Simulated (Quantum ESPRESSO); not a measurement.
# Band structure of CdBr₂

A single layer of CdBr₂ with a hexagonal cell, 3.1 Å from its lowest to its highest nuclei, a = 4.066 Å in the plane. The plot shows bands calculated in Quantum ESPRESSO with the PBE functional (a plane-wave cutoff of 1279 eV). Dots are the computed points. Zero is the top of the valence band.

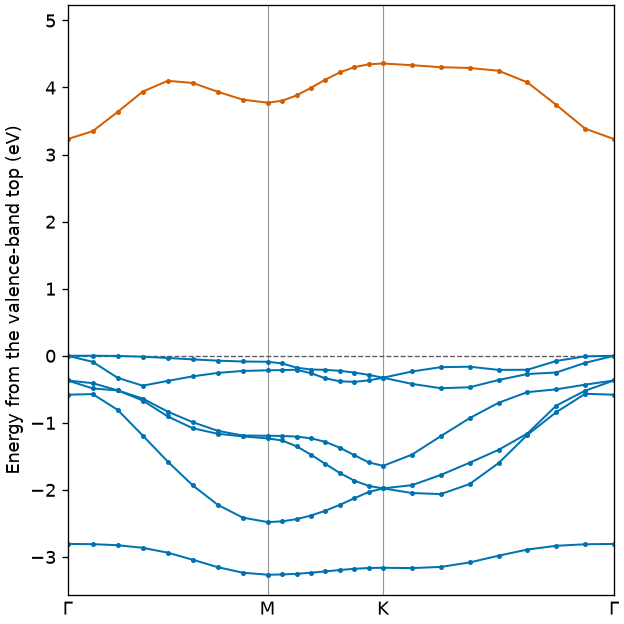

Both band edges lie at Γ on this path. The gap is 3.23 eV and direct on this path, to within 0.01 eV. The top valence bands (5 of them) reach down to −2.5 eV. A gap of 0.3 eV parts them from the next set. Gaps from PBE tend to fall short of measured ones, often by a third or more. The run leaves out spin–orbit coupling, which splits some of these bands by up to a few tenths of an eV.

Measured cost of this study's runs, whether or not they are used above (Quantum ESPRESSO's pw.x, PBE, CdBr2, 3 atoms, cutoff 94 Ry), all on 4 MPI ranks of Arm Neoverse V1, shared host:

| run | k-mesh | wall time |
| --- | --- | --- |
| SCF | 9×9×1 | 40 s |
| bands at fixed density | – | 29 s |

Each time is that of one step. Some steps read the files of earlier runs, which need not all be listed here.

[This study's Quantum ESPRESSO runs used version 7.5.]
